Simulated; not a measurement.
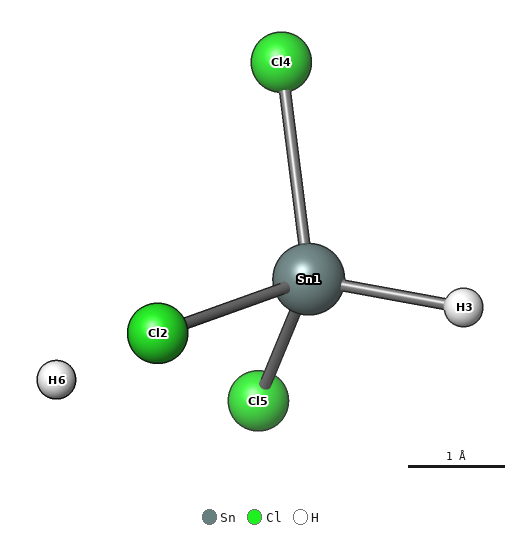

Figure 1. The structure as given in the input (ball-and-stick view, seen at a tilt; atoms are numbered from 1 in the order of the input). Sticks mark near contacts. Bond lengths as drawn: Cl–Sn 2.36 to 2.43 Å and H–Sn 1.72 Å.

Molecular dynamics of SnH2Cl3 (part 1 of 5)

SnH2Cl3, multiplicity 2, computed with UKS B3LYP-D4/def2-SVP.

It belongs to a series of runs on one base structure; here: dynamics from the highest image of the converged band. Figures and captions count atoms from 1; the log counts them from 0 in places.

What the program printed
```
Engine: dft, aarch64-unknown-linux-gnu
Functional definition: B3LYP
  parameter a0 = 0.2
  parameter ax = 0.72
  parameter ac = 0.81
  exchange = (1 - a0 - ax)*slater_x + ax*b88_x + a0*exact_x
  correlation = (1 - ac)*vwn_rpa_c + ac*lyp_c
987 factors; integrals over basis functions are off by at most 3.1e-4 eV
mean field evaluation 1: about -43422.3198 eV, gradient 1.4e1 eV
mean field evaluation 2: about -43421.4611 eV, gradient 2.0e1 eV
mean field evaluation 4: about -43423.6759 eV, gradient 6.7e-1 eV
mean field evaluation 8: about -43423.7120 eV, gradient 5.6e-2 eV
mean field evaluation 16: about -43423.7120 eV, gradient 5.8e-5 eV
mean field -43423.71203543 eV, -1595.7919836530 hartree, gradient 1.3e-5 eV, S^2 0.760518; 0 other end points of the search recorded, 0 dependent functions left out
the calculation of the forces begins
reference -43423.71232331 eV, -1595.7919942321 hartree; 38, 37 occupied and 52, 53 virtual orbitals, 987 factors
md step     0: t =     0.00 fs  T =   100.0 K  F+E_penalty+E_count = -43424.02799874 eV  E_kin = 0.051704 eV  conserved = -43423.97629474 eV  (30 SCF iters)
these checks for a lower state are left out or cut short: starts, cluster_reference, orbital_swaps, neighbouring_geometries, increment
987 factors; integrals over basis functions are off by at most 3.2e-4 eV
mean field -43423.71181153 eV, -1595.7919754246 hartree, gradient 2.4e-5 eV, S^2 0.760667; 0 other end points of the search recorded, 0 dependent functions left out
the calculation of the forces begins
reference -43423.71209919 eV, -1595.7919859962 hartree; 38, 37 occupied and 52, 53 virtual orbitals, 987 factors
md step     1: t =     0.50 fs  T =    99.6 K  F+E_penalty+E_count = -43424.02778359 eV  E_kin = 0.051490 eV  conserved = -43423.97629350 eV  (27 SCF iters)
[... from here on the SCF iterations and repeated set-up lines of each step are left out, up to the last step ...]
md step     2: t =     1.00 fs  T =    98.4 K  F+E_penalty+E_count = -43424.02717633 eV  E_kin = 0.050888 eV  conserved = -43423.97628804 eV  (27 SCF iters)
md step     3: t =     1.50 fs  T =    96.7 K  F+E_penalty+E_count = -43424.02626707 eV  E_kin = 0.049988 eV  conserved = -43423.97627869 eV  (27 SCF iters)
md step     4: t =     2.00 fs  T =    94.7 K  F+E_penalty+E_count = -43424.02520583 eV  E_kin = 0.048939 eV  conserved = -43423.97626672 eV  (28 SCF iters)
md step     5: t =     2.50 fs  T =    92.7 K  F+E_penalty+E_count = -43424.02418517 eV  E_kin = 0.047932 eV  conserved = -43423.97625334 eV  (27 SCF iters)
md step     6: t =     3.00 fs  T =    91.2 K  F+E_penalty+E_count = -43424.02341705 eV  E_kin = 0.047176 eV  conserved = -43423.97624061 eV  (27 SCF iters)
md step     7: t =     3.50 fs  T =    90.7 K  F+E_penalty+E_count = -43424.02310352 eV  E_kin = 0.046873 eV  conserved = -43423.97623023 eV  (27 SCF iters)
md step     8: t =     4.00 fs  T =    91.3 K  F+E_penalty+E_count = -43424.02340912 eV  E_kin = 0.047186 eV  conserved = -43423.97622362 eV  (27 SCF iters)
md step     9: t =     4.50 fs  T =    93.3 K  F+E_penalty+E_count = -43424.02443840 eV  E_kin = 0.048217 eV  conserved = -43423.97622156 eV  (27 SCF iters)
md step    10: t =     5.00 fs  T =    96.7 K  F+E_penalty+E_count = -43424.02622368 eV  E_kin = 0.050000 eV  conserved = -43423.97622400 eV  (27 SCF iters)
md step    11: t =     5.50 fs  T =   101.5 K  F+E_penalty+E_count = -43424.02872594 eV  E_kin = 0.052496 eV  conserved = -43423.97623023 eV  (27 SCF iters)
md step    12: t =     6.00 fs  T =   107.6 K  F+E_penalty+E_count = -43424.03184794 eV  E_kin = 0.055610 eV  conserved = -43423.97623827 eV  (27 SCF iters)
md step    13: t =     6.50 fs  T =   114.5 K  F+E_penalty+E_count = -43424.03546018 eV  E_kin = 0.059214 eV  conserved = -43423.97624614 eV  (27 SCF iters)
md step    14: t =     7.00 fs  T =   122.2 K  F+E_penalty+E_count = -43424.03943228 eV  E_kin = 0.063181 eV  conserved = -43423.97625162 eV  (29 SCF iters)
md step    15: t =     7.50 fs  T =   130.4 K  F+E_penalty+E_count = -43424.04366698 eV  E_kin = 0.067414 eV  conserved = -43423.97625282 eV  (28 SCF iters)
md step    16: t =     8.00 fs  T =   139.0 K  F+E_penalty+E_count = -43424.04813039 eV  E_kin = 0.071882 eV  conserved = -43423.97624845 eV  (29 SCF iters)
md step    17: t =     8.50 fs  T =   148.2 K  F+E_penalty+E_count = -43424.05287393 eV  E_kin = 0.076636 eV  conserved = -43423.97623780 eV  (29 SCF iters)
md step    18: t =     9.00 fs  T =   158.3 K  F+E_penalty+E_count = -43424.05804542 eV  E_kin = 0.081824 eV  conserved = -43423.97622127 eV  (29 SCF iters)
md step    19: t =     9.50 fs  T =   169.6 K  F+E_penalty+E_count = -43424.06388706 eV  E_kin = 0.087687 eV  conserved = -43423.97620001 eV  (29 SCF iters)
md step    20: t =    10.00 fs  T =   182.9 K  F+E_penalty+E_count = -43424.07072246 eV  E_kin = 0.094547 eV  conserved = -43423.97617549 eV  (33 SCF iters)
md step    21: t =    10.50 fs  T =   198.8 K  F+E_penalty+E_count = -43424.07893602 eV  E_kin = 0.102786 eV  conserved = -43423.97614959 eV  (31 SCF iters)
md step    22: t =    11.00 fs  T =   218.2 K  F+E_penalty+E_count = -43424.08894692 eV  E_kin = 0.112822 eV  conserved = -43423.97612479 eV  (34 SCF iters)
md step    23: t =    11.50 fs  T =   241.9 K  F+E_penalty+E_count = -43424.10117543 eV  E_kin = 0.125072 eV  conserved = -43423.97610333 eV  (34 SCF iters)
md step    24: t =    12.00 fs  T =   270.6 K  F+E_penalty+E_count = -43424.11600161 eV  E_kin = 0.139911 eV  conserved = -43423.97609011 eV  (34 SCF iters)
md step    25: t =    12.50 fs  T =   304.8 K  F+E_penalty+E_count = -43424.13369978 eV  E_kin = 0.157608 eV  conserved = -43423.97609183 eV  (34 SCF iters)
md step    26: t =    13.00 fs  T =   344.7 K  F+E_penalty+E_count = -43424.15434371 eV  E_kin = 0.178226 eV  conserved = -43423.97611748 eV  (34 SCF iters, 3 dispersion substeps)
md step    27: t =    13.50 fs  T =   389.7 K  F+E_penalty+E_count = -43424.17766276 eV  E_kin = 0.201480 eV  conserved = -43423.97618304 eV  (33 SCF iters, 3 dispersion substeps)
md step    28: t =    14.00 fs  T =   438.2 K  F+E_penalty+E_count = -43424.20285091 eV  E_kin = 0.226544 eV  conserved = -43423.97630710 eV  (34 SCF iters, 3 dispersion substeps)
md step    29: t =    14.50 fs  T =   487.0 K  F+E_penalty+E_count = -43424.22832554 eV  E_kin = 0.251819 eV  conserved = -43423.97650665 eV  (34 SCF iters, 3 dispersion substeps)
md step    30: t =    15.00 fs  T =   531.3 K  F+E_penalty+E_count = -43424.25150331 eV  E_kin = 0.274710 eV  conserved = -43423.97679295 eV  (32 SCF iters, 3 dispersion substeps)
md step    31: t =    15.50 fs  T =   563.9 K  F+E_penalty+E_count = -43424.26870929 eV  E_kin = 0.291558 eV  conserved = -43423.97715118 eV  (31 SCF iters, 3 dispersion substeps)
md step    32: t =    16.00 fs  T =   576.3 K  F+E_penalty+E_count = -43424.27547061 eV  E_kin = 0.297950 eV  conserved = -43423.97752079 eV  (32 SCF iters, 3 dispersion substeps)
md step    33: t =    16.50 fs  T =   560.3 K  F+E_penalty+E_count = -43424.26749633 eV  E_kin = 0.289720 eV  conserved = -43423.97777663 eV  (32 SCF iters, 3 dispersion substeps)
md step    34: t =    17.00 fs  T =   512.2 K  F+E_penalty+E_count = -43424.24256469 eV  E_kin = 0.264822 eV  conserved = -43423.97774233 eV  (31 SCF iters, 3 dispersion substeps)
md step    35: t =    17.50 fs  T =   436.6 K  F+E_penalty+E_count = -43424.20303262 eV  E_kin = 0.225760 eV  conserved = -43423.97727250 eV  (30 SCF iters, 3 dispersion substeps)
md step    36: t =    18.00 fs  T =   350.7 K  F+E_penalty+E_count = -43424.15771117 eV  E_kin = 0.181313 eV  conserved = -43423.97639844 eV  (30 SCF iters, 3 dispersion substeps)
md step    37: t =    18.50 fs  T =   281.6 K  F+E_penalty+E_count = -43424.12102541 eV  E_kin = 0.145589 eV  conserved = -43423.97543642 eV  (31 SCF iters, 3 dispersion substeps)
md step    38: t =    19.00 fs  T =   257.6 K  F+E_penalty+E_count = -43424.10808888 eV  E_kin = 0.133205 eV  conserved = -43423.97488359 eV  (30 SCF iters, 3 dispersion substeps)
md step    39: t =    19.50 fs  T =   294.6 K  F+E_penalty+E_count = -43424.12738989 eV  E_kin = 0.152312 eV  conserved = -43423.97507772 eV  (24 SCF iters, 3 dispersion substeps)
md step    40: t =    20.00 fs  T =   386.9 K  F+E_penalty+E_count = -43424.17593855 eV  E_kin = 0.200024 eV  conserved = -43423.97591495 eV  (29 SCF iters, 3 dispersion substeps)
md step    41: t =    20.50 fs  T =   510.3 K  F+E_penalty+E_count = -43424.24077059 eV  E_kin = 0.263832 eV  conserved = -43423.97693879 eV  (27 SCF iters, 3 dispersion substeps)
md step    42: t =    21.00 fs  T =   634.2 K  F+E_penalty+E_count = -43424.30558523 eV  E_kin = 0.327888 eV  conserved = -43423.97769717 eV  (29 SCF iters, 3 dispersion substeps)
md step    43: t =    21.50 fs  T =   734.1 K  F+E_penalty+E_count = -43424.35753447 eV  E_kin = 0.379536 eV  conserved = -43423.97799831 eV  (29 SCF iters, 3 dispersion substeps)
md step    44: t =    22.00 fs  T =   797.8 K  F+E_penalty+E_count = -43424.39040252 eV  E_kin = 0.412498 eV  conserved = -43423.97790492 eV  (30 SCF iters, 3 dispersion substeps)
md step    45: t =    22.50 fs  T =   824.8 K  F+E_penalty+E_count = -43424.40403055 eV  E_kin = 0.426442 eV  conserved = -43423.97758865 eV  (29 SCF iters, 3 dispersion substeps)
md step    46: t =    23.00 fs  T =   821.5 K  F+E_penalty+E_count = -43424.40194861 eV  E_kin = 0.424739 eV  conserved = -43423.97720917 eV  (30 SCF iters, 3 dispersion substeps)
md step    47: t =    23.50 fs  T =   797.1 K  F+E_penalty+E_count = -43424.38902228 eV  E_kin = 0.412158 eV  conserved = -43423.97686406 eV  (29 SCF iters, 3 dispersion substeps)
md step    48: t =    24.00 fs  T =   760.7 K  F+E_penalty+E_count = -43424.36992224 eV  E_kin = 0.393330 eV  conserved = -43423.97659273 eV  (32 SCF iters, 3 dispersion substeps)
md step    49: t =    24.50 fs  T =   719.6 K  F+E_penalty+E_count = -43424.34843605 eV  E_kin = 0.372037 eV  conserved = -43423.97639893 eV  (33 SCF iters, 3 dispersion substeps)
md step    50: t =    25.00 fs  T =   679.0 K  F+E_penalty+E_count = -43424.32733667 eV  E_kin = 0.351069 eV  conserved = -43423.97626815 eV  (33 SCF iters, 3 dispersion substeps)
md step    51: t =    25.50 fs  T =   642.8 K  F+E_penalty+E_count = -43424.30853325 eV  E_kin = 0.332351 eV  conserved = -43423.97618252 eV  (34 SCF iters, 3 dispersion substeps)
md step    52: t =    26.00 fs  T =   613.5 K  F+E_penalty+E_count = -43424.29330587 eV  E_kin = 0.317181 eV  conserved = -43423.97612490 eV  (30 SCF iters, 3 dispersion substeps)
md step    53: t =    26.50 fs  T =   592.7 K  F+E_penalty+E_count = -43424.28253550 eV  E_kin = 0.306453 eV  conserved = -43423.97608238 eV  (29 SCF iters, 3 dispersion substeps)
md step    54: t =    27.00 fs  T =   581.9 K  F+E_penalty+E_count = -43424.27688751 eV  E_kin = 0.300842 eV  conserved = -43423.97604560 eV  (29 SCF iters, 3 dispersion substeps)
md step    55: t =    27.50 fs  T =   582.0 K  F+E_penalty+E_count = -43424.27694550 eV  E_kin = 0.300937 eV  conserved = -43423.97600876 eV  (30 SCF iters, 3 dispersion substeps)
md step    56: t =    28.00 fs  T =   594.4 K  F+E_penalty+E_count = -43424.28329646 eV  E_kin = 0.307327 eV  conserved = -43423.97596949 eV  (29 SCF iters, 3 dispersion substeps)
md step    57: t =    28.50 fs  T =   620.1 K  F+E_penalty+E_count = -43424.29656753 eV  E_kin = 0.320639 eV  conserved = -43423.97592874 eV  (29 SCF iters, 3 dispersion substeps)
md step    58: t =    29.00 fs  T =   660.5 K  F+E_penalty+E_count = -43424.31740887 eV  E_kin = 0.341516 eV  conserved = -43423.97589278 eV  (30 SCF iters, 3 dispersion substeps)
md step    59: t =    29.50 fs  T =   716.6 K  F+E_penalty+E_count = -43424.34640245 eV  E_kin = 0.370528 eV  conserved = -43423.97587476 eV  (32 SCF iters, 3 dispersion substeps)
md step    60: t =    30.00 fs  T =   789.1 K  F+E_penalty+E_count = -43424.38386905 eV  E_kin = 0.407971 eV  conserved = -43423.97589808 eV  (34 SCF iters, 3 dispersion substeps)
md step    61: t =    30.50 fs  T =   877.2 K  F+E_penalty+E_count = -43424.42953249 eV  E_kin = 0.453533 eV  conserved = -43423.97599913 eV  (33 SCF iters, 3 dispersion substeps)
md step    62: t =    31.00 fs  T =   978.2 K  F+E_penalty+E_count = -43424.48200667 eV  E_kin = 0.505780 eV  conserved = -43423.97622671 eV  (34 SCF iters, 3 dispersion substeps)
md step    63: t =    31.50 fs  T =  1086.0 K  F+E_penalty+E_count = -43424.53811816 eV  E_kin = 0.561482 eV  conserved = -43423.97663620 eV  (31 SCF iters, 3 dispersion substeps)
md step    64: t =    32.00 fs  T =  1189.3 K  F+E_penalty+E_count = -43424.59219183 eV  E_kin = 0.614928 eV  conserved = -43423.97726345 eV  (31 SCF iters, 3 dispersion substeps)
md step    65: t =    32.50 fs  T =  1271.9 K  F+E_penalty+E_count = -43424.63568332 eV  E_kin = 0.657605 eV  conserved = -43423.97807809 eV  (31 SCF iters, 3 dispersion substeps)
md step    66: t =    33.00 fs  T =  1313.2 K  F+E_penalty+E_count = -43424.65787997 eV  E_kin = 0.678969 eV  conserved = -43423.97891087 eV  (30 SCF iters, 3 dispersion substeps)
md step    67: t =    33.50 fs  T =  1294.5 K  F+E_penalty+E_count = -43424.64869008 eV  E_kin = 0.669293 eV  conserved = -43423.97939688 eV  (30 SCF iters, 3 dispersion substeps)
md step    68: t =    34.00 fs  T =  1209.0 K  F+E_penalty+E_count = -43424.60416694 eV  E_kin = 0.625122 eV  conserved = -43423.97904511 eV  (30 SCF iters, 3 dispersion substeps)
md step    69: t =    34.50 fs  T =  1075.0 K  F+E_penalty+E_count = -43424.53340899 eV  E_kin = 0.555835 eV  conserved = -43423.97757360 eV  (30 SCF iters, 3 dispersion substeps)
md step    70: t =    35.00 fs  T =   940.5 K  F+E_penalty+E_count = -43424.46172496 eV  E_kin = 0.486299 eV  conserved = -43423.97542611 eV  (31 SCF iters, 3 dispersion substeps)
md step    71: t =    35.50 fs  T =   868.7 K  F+E_penalty+E_count = -43424.42302644 eV  E_kin = 0.449163 eV  conserved = -43423.97386321 eV  (32 SCF iters, 3 dispersion substeps)
md step    72: t =    36.00 fs  T =   903.4 K  F+E_penalty+E_count = -43424.44112431 eV  E_kin = 0.467079 eV  conserved = -43423.97404490 eV  (25 SCF iters, 3 dispersion substeps)
md step    73: t =    36.50 fs  T =  1039.3 K  F+E_penalty+E_count = -43424.51323336 eV  E_kin = 0.537372 eV  conserved = -43423.97586090 eV  (31 SCF iters, 3 dispersion substeps)
md step    74: t =    37.00 fs  T =  1225.3 K  F+E_penalty+E_count = -43424.61155798 eV  E_kin = 0.633511 eV  conserved = -43423.97804737 eV  (31 SCF iters, 3 dispersion substeps)
md step    75: t =    37.50 fs  T =  1396.4 K  F+E_penalty+E_count = -43424.70139884 eV  E_kin = 0.721976 eV  conserved = -43423.97942273 eV  (30 SCF iters, 3 dispersion substeps)
md step    76: t =    38.00 fs  T =  1507.1 K  F+E_penalty+E_count = -43424.75890486 eV  E_kin = 0.779239 eV  conserved = -43423.97966611 eV  (33 SCF iters, 3 dispersion substeps)
md step    77: t =    38.50 fs  T =  1543.1 K  F+E_penalty+E_count = -43424.77695182 eV  E_kin = 0.797838 eV  conserved = -43423.97911350 eV  (32 SCF iters, 3 dispersion substeps)
md step    78: t =    39.00 fs  T =  1514.1 K  F+E_penalty+E_count = -43424.76108451 eV  E_kin = 0.782840 eV  conserved = -43423.97824454 eV  (33 SCF iters, 3 dispersion substeps)
md step    79: t =    39.50 fs  T =  1441.4 K  F+E_penalty+E_count = -43424.72263876 eV  E_kin = 0.745244 eV  conserved = -43423.97739477 eV  (33 SCF iters, 3 dispersion substeps)
md step    80: t =    40.00 fs  T =  1347.8 K  F+E_penalty+E_count = -43424.67355563 eV  E_kin = 0.696843 eV  conserved = -43423.97671222 eV  (31 SCF iters, 3 dispersion substeps)
md step    81: t =    40.50 fs  T =  1252.5 K  F+E_penalty+E_count = -43424.62383854 eV  E_kin = 0.647616 eV  conserved = -43423.97622233 eV  (33 SCF iters, 3 dispersion substeps)
md step    82: t =    41.00 fs  T =  1170.1 K  F+E_penalty+E_count = -43424.58089705 eV  E_kin = 0.605002 eV  conserved = -43423.97589521 eV  (33 SCF iters, 3 dispersion substeps)
md step    83: t =    41.50 fs  T =  1110.4 K  F+E_penalty+E_count = -43424.54981646 eV  E_kin = 0.574129 eV  conserved = -43423.97568728 eV  (30 SCF iters, 3 dispersion substeps)
md step    84: t =    42.00 fs  T =  1079.9 K  F+E_penalty+E_count = -43424.53390053 eV  E_kin = 0.558337 eV  conserved = -43423.97556343 eV  (28 SCF iters, 3 dispersion substeps)
md step    85: t =    42.50 fs  T =  1082.4 K  F+E_penalty+E_count = -43424.53513846 eV  E_kin = 0.559632 eV  conserved = -43423.97550599 eV  (29 SCF iters, 3 dispersion substeps)
md step    86: t =    43.00 fs  T =  1119.7 K  F+E_penalty+E_count = -43424.55444414 eV  E_kin = 0.578926 eV  conserved = -43423.97551799 eV  (30 SCF iters, 3 dispersion substeps)
md step    87: t =    43.50 fs  T =  1191.4 K  F+E_penalty+E_count = -43424.59160614 eV  E_kin = 0.615982 eV  conserved = -43423.97562459 eV  (30 SCF iters, 3 dispersion substeps)
md step    88: t =    44.00 fs  T =  1294.0 K  F+E_penalty+E_count = -43424.64492573 eV  E_kin = 0.669053 eV  conserved = -43423.97587288 eV  (34 SCF iters, 3 dispersion substeps)
md step    89: t =    44.50 fs  T =  1420.1 K  F+E_penalty+E_count = -43424.71055861 eV  E_kin = 0.734233 eV  conserved = -43423.97632567 eV  (34 SCF iters, 3 dispersion substeps)
md step    90: t =    45.00 fs  T =  1556.2 K  F+E_penalty+E_count = -43424.78167036 eV  E_kin = 0.804627 eV  conserved = -43423.97704339 eV  (34 SCF iters, 3 dispersion substeps)
md step    91: t =    45.50 fs  T =  1682.0 K  F+E_penalty+E_count = -43424.84772135 eV  E_kin = 0.869682 eV  conserved = -43423.97803904 eV  (31 SCF iters, 3 dispersion substeps)
md step    92: t =    46.00 fs  T =  1770.4 K  F+E_penalty+E_count = -43424.89458678 eV  E_kin = 0.915391 eV  conserved = -43423.97919575 eV  (31 SCF iters, 3 dispersion substeps)
md step    93: t =    46.50 fs  T =  1792.1 K  F+E_penalty+E_count = -43424.90674228 eV  E_kin = 0.926583 eV  conserved = -43423.98015919 eV  (30 SCF iters, 3 dispersion substeps)
md step    94: t =    47.00 fs  T =  1726.4 K  F+E_penalty+E_count = -43424.87294693 eV  E_kin = 0.892641 eV  conserved = -43423.98030638 eV  (31 SCF iters, 3 dispersion substeps)
md step    95: t =    47.50 fs  T =  1579.0 K  F+E_penalty+E_count = -43424.79543869 eV  E_kin = 0.816423 eV  conserved = -43423.97901606 eV  (30 SCF iters, 3 dispersion substeps)
md step    96: t =    48.00 fs  T =  1395.9 K  F+E_penalty+E_count = -43424.69810461 eV  E_kin = 0.721725 eV  conserved = -43423.97637948 eV  (30 SCF iters, 3 dispersion substeps)
md step    97: t =    48.50 fs  T =  1256.4 K  F+E_penalty+E_count = -43424.62340808 eV  E_kin = 0.649621 eV  conserved = -43423.97378728 eV  (30 SCF iters, 3 dispersion substeps)
md step    98: t =    49.00 fs  T =  1233.7 K  F+E_penalty+E_count = -43424.61104194 eV  E_kin = 0.637876 eV  conserved = -43423.97316625 eV  (25 SCF iters, 3 dispersion substeps)
md step    99: t =    49.50 fs  T =  1344.8 K  F+E_penalty+E_count = -43424.67033230 eV  E_kin = 0.695292 eV  conserved = -43423.97504001 eV  (30 SCF iters, 3 dispersion substeps)
md step   100: t =    50.00 fs  T =  1537.6 K  F+E_penalty+E_count = -43424.77292109 eV  E_kin = 0.794999 eV  conserved = -43423.97792185 eV  (29 SCF iters, 3 dispersion substeps)
md step   101: t =    50.50 fs  T =  1728.7 K  F+E_penalty+E_count = -43424.87377062 eV  E_kin = 0.893812 eV  conserved = -43423.97995855 eV  (28 SCF iters, 3 dispersion substeps)
md step   102: t =    51.00 fs  T =  1852.9 K  F+E_penalty+E_count = -43424.93846874 eV  E_kin = 0.958012 eV  conserved = -43423.98045654 eV  (30 SCF iters, 3 dispersion substeps)
md step   103: t =    51.50 fs  T =  1886.2 K  F+E_penalty+E_count = -43424.95502111 eV  E_kin = 0.975220 eV  conserved = -43423.97980122 eV  (29 SCF iters, 3 dispersion substeps)
md step   104: t =    52.00 fs  T =  1839.2 K  F+E_penalty+E_count = -43424.92963569 eV  E_kin = 0.950964 eV  conserved = -43423.97867145 eV  (30 SCF iters, 3 dispersion substeps)
md step   105: t =    52.50 fs  T =  1739.8 K  F+E_penalty+E_count = -43424.87710398 eV  E_kin = 0.899551 eV  conserved = -43423.97755291 eV  (30 SCF iters, 3 dispersion substeps)
md step   106: t =    53.00 fs  T =  1618.1 K  F+E_penalty+E_count = -43424.81328824 eV  E_kin = 0.836628 eV  conserved = -43423.97666059 eV  (31 SCF iters, 3 dispersion substeps)
md step   107: t =    53.50 fs  T =  1499.7 K  F+E_penalty+E_count = -43424.75142179 eV  E_kin = 0.775390 eV  conserved = -43423.97603211 eV  (31 SCF iters, 3 dispersion substeps)
md step   108: t =    54.00 fs  T =  1403.2 K  F+E_penalty+E_count = -43424.70113530 eV  E_kin = 0.725506 eV  conserved = -43423.97562902 eV  (34 SCF iters, 3 dispersion substeps)
md step   109: t =    54.50 fs  T =  1341.0 K  F+E_penalty+E_count = -43424.66877115 eV  E_kin = 0.693373 eV  conserved = -43423.97539793 eV  (29 SCF iters, 3 dispersion substeps)
md step   110: t =    55.00 fs  T =  1320.5 K  F+E_penalty+E_count = -43424.65803118 eV  E_kin = 0.682730 eV  conserved = -43423.97530142 eV  (29 SCF iters, 3 dispersion substeps)
md step   111: t =    55.50 fs  T =  1344.5 K  F+E_penalty+E_count = -43424.67046663 eV  E_kin = 0.695137 eV  conserved = -43423.97532919 eV  (29 SCF iters, 3 dispersion substeps)
md step   112: t =    56.00 fs  T =  1412.1 K  F+E_penalty+E_count = -43424.70561007 eV  E_kin = 0.730109 eV  conserved = -43423.97550127 eV  (29 SCF iters, 3 dispersion substeps)
```

The B3LYP-D4/def2-SVP dynamics run behind this (6 atoms in its input) needed 11 min (wall time) on 4 threads of Arm Neoverse N1, with a peak memory of 0.31 GiB. The command was `dft run input.yaml --threads 4 --pin off --max-ram 5120MiB --backend cpu --events-out ev --progress --plain --runs-dir out`. The host was shared, so the time is rough. The program was a development build.
